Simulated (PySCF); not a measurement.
## Electronic structure of C₆H₈O₂Si in real space

The calculation's input:

```
{"job": {"kind": "nmr", "xc": "PBE0", "basis": "pcSseg-1"}, "charge": 0, "multiplicity": 1}
C      2.644655    -0.025207    -0.624511
C      1.308996    -0.690180    -0.294294
Si     0.209873     0.374370     0.828212
C     -0.927887     1.749037     0.017992
O     -0.811025     2.794673    -0.565611
C     -2.139253     0.960757     0.331798
C     -1.647480    -0.130358     0.951580
C     -2.329687    -1.288495     1.490049
O     -2.050146    -2.436046     1.250563
H      3.212168     0.173777     0.281125
H      2.487114     0.918272    -1.140759
H      3.241580    -0.670809    -1.265351
H      0.781463    -0.913150    -1.224565
H      1.496754    -1.649414     0.191855
H      0.814044     0.681405     2.125653
H     -3.159689     1.199104     0.075110
H     -3.138477    -1.035705     2.210707
```

Command:

```sh
OMP_NUM_THREADS=1 python probes_run.py task.json out
```

Geometry: GFN2-xTB.

Theory: PySCF 2.14.0, PBE0/pcSseg-1, SCF density, gas phase, non-relativistic.

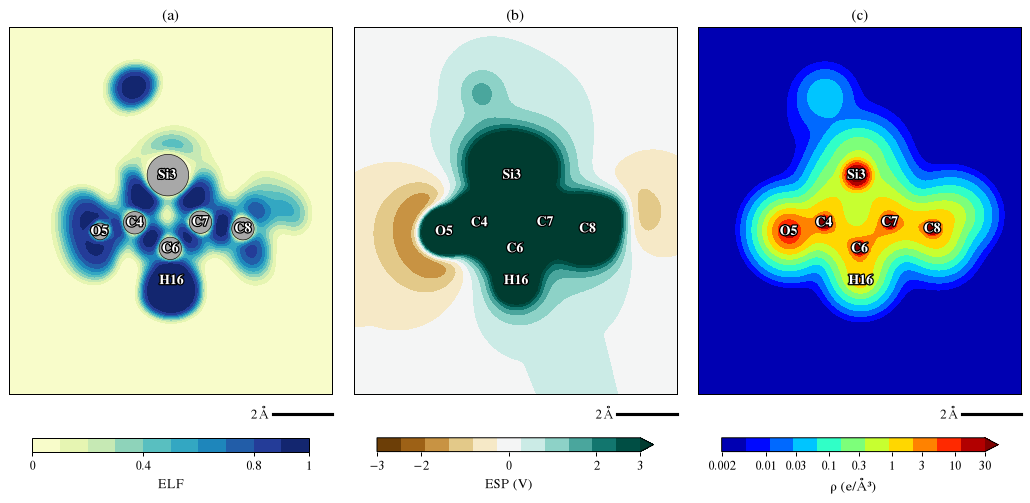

Figure 1. (a) ELF; (b) molecular electrostatic potential; (c) total electron density on the plane of atoms O5, C4 and C6. Grey discs cover the atomic cores in the ELF map.

> Interpret the plot.

- The section cuts through Si, C, O and H sites.
- C–O (1.20 Å): ρ is about 3.3 e/Å³ halfway; the ELF peaks at about 0.85 between the atoms (a multiple bond).
- C–C (1.35 Å): ρ is about 2.2 e/Å³ halfway; the ELF peaks at about 0.90 between the atoms, as expected for localised, covalent bonding.
- C–H (1.08 Å): the density is about 2.1 e/Å³ at the midpoint; the ELF climbs to about 1 towards the hydrogen, as it does in any bond to H (an ordinary covalent bond to hydrogen).
- C–C (1.45 Å): ρ at the midpoint is about 1.9 e/Å³; the ELF peaks at about 0.95 between the atoms, as expected for a covalent bond.
- C–Si (1.96 Å): ρ at the midpoint is about 0.84 e/Å³; the ELF peaks at about 0.95 between the atoms; a covalent bond.
- The ELF also peaks beside O5, away from the bonds: lone-pair regions.
- In this plane, outside the dense part of the molecule, the potential is most negative (−1.9 V) near O5.

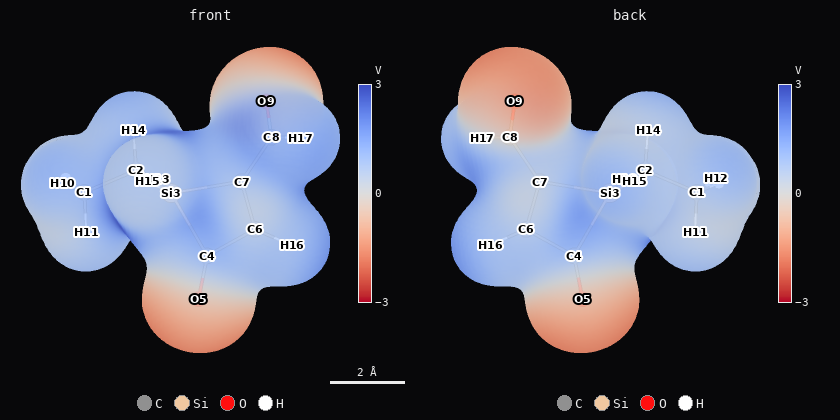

Figure 2. The molecular electrostatic potential painted on the density surface at 0.004 e/bohr³, seen from the front and from behind; the colour scale runs from red (negative) to blue (positive).

> Describe the electrostatic potential map.

The most negative region (about −1.7 V, or −39 kcal/mol for a unit charge) lies over O5 and O9, the most positive (about +2.5 V, or +58 kcal/mol for a unit charge) over Si3.

> How polar is the molecule by this calculation?

Its dipole moment is 1.15 D.

Cost: the PBE0/pcSseg-1 NMR shielding run behind this (17 atoms in its input) took 61 s on one thread of Arm Neoverse V1, with a peak memory of 0.89 GiB. The host was shared with other jobs, which can slow a run.
